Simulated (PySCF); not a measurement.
EPR calculation of Si$_{2}$NH$_{6}$S

Si$_{2}$NH$_{6}$S, multiplicity 2, SMILES [SiH3]N([SiH3])[S], computed with UKS BHandHLYP, IGLO-III on N S Si, pcH-1 on H, non-relativistic, mean-field spin-orbit, GIAO (PySCF 2.14.0).

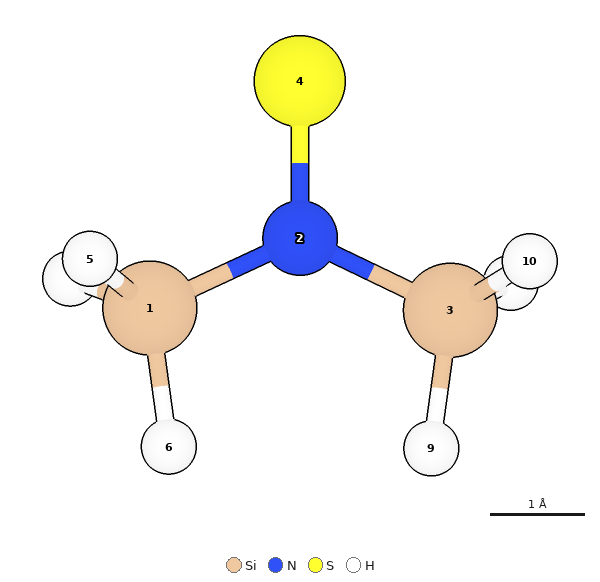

**Figure 1.** The input geometry (ball-and-stick view, seen on its broad side; atoms are numbered from 1 in the order of the input).

### Key numbers

| quantity | value |
| --- | --- |
| outcome | converged |
| total energy | −1035.541218 hartree |
| ⟨S²⟩ | 0.757 |
| isotropic g | 2.0338 |
| hardware | 1 CPU thread, shared host |
| wall time | 36 s |
| peak memory | 0.76 GiB |

### Notes

Checks after the run noted: orbitally degenerate or nearly so: second-order g, spin-orbit hyperfine and D do not apply.

### Input
```
{"job": {"kind": "epr", "xc": "BHandHLYP"}, "charge": 0, "multiplicity": 2}
Si    -1.282516    -0.955041     0.485227
N     -0.275728     0.426802    -0.000318
Si     1.401151     0.446976    -0.588036
S     -1.016106     1.927125     0.119812
H     -1.678043    -0.804361     1.913544
H     -0.464668    -2.191982     0.306786
H     -2.495019    -1.012973    -0.378181
H      1.441843     1.033409    -1.956880
H      1.881762    -0.966311    -0.619452
H      2.242881     1.254855     0.338394
```

The first line tells a small driver script what to run in PySCF; the rest is the geometry in Å.

Run as:
```bash
OMP_NUM_THREADS=1 python <driver script> task.json out
```

### The program's output
```
UKS, coarse grid
  cycle   1  E = -1035.51190264  |g| = 2.13e-01
  cycle   2  E = -1035.53046182  |g| = 1.40e-01
  cycle   3  E = -1035.53828218  |g| = 6.99e-02
  cycle   4  E = -1035.54064664  |g| = 2.75e-02
  cycle   5  E = -1035.54107169  |g| = 7.06e-03
  cycle   6  E = -1035.54115942  |g| = 4.15e-03
  cycle   7  E = -1035.54120308  |g| = 1.78e-03
  cycle   8  E = -1035.54121036  |g| = 4.49e-04
UKS, final grid
  cycle   1  E = -1035.54121808  |g| = 2.83e-04
  cycle   2  E = -1035.54121819  |g| = 1.87e-04
  cycle   3  E = -1035.54121823  |g| = 1.15e-04
  cycle   4  E = -1035.54121826  |g| = 8.72e-05
  cycle   5  E = -1035.54121827  |g| = 1.19e-05
E = -1035.54121827 Eh   <S^2> = 0.7570 (exact 0.7500)
g shifts (ppm)      1          2          3
  rmc          -236       -236       -236
  gc            -17         46         44
  oz_so        -418       8344      87067
  total        -671       8154      86876
hyperfine (MHz)  atom isotope    a_iso     a_fc   dipolar eigenvalues
    0  29Si      12.70      12.70     -0.47     -0.45      0.92
    1   14N      15.31      15.31    -12.60    -12.06     24.66
    2  29Si      12.76      12.76     -0.48     -0.44      0.91
    3   33S      27.89      27.89    -76.41    -71.43    147.84
    4    1H       6.88       6.88     -2.13     -1.78      3.91
    5    1H      -2.54      -2.54     -1.92     -1.58      3.50
    6    1H       6.77       6.77     -2.14     -1.78      3.92
    7    1H       6.99       6.99     -2.12     -1.78      3.90
    8    1H      -2.53      -2.53     -1.92     -1.58      3.50
    9    1H       6.92       6.92     -2.13     -1.78      3.91
```

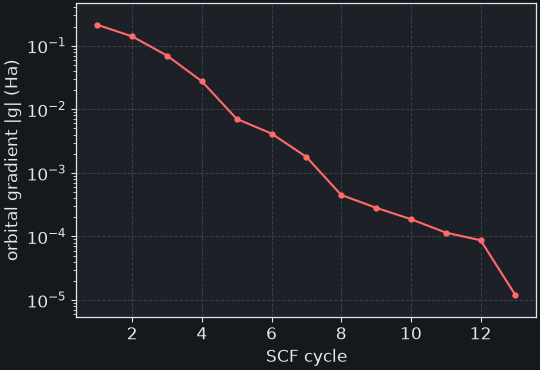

**Figure 2.** Convergence of the self-consistent field: orbital gradient |g| against the SCF cycle. All cycles printed in the log are drawn one after another.

Hardware used: one thread of Arm Neoverse V1. The machine was shared with other jobs.
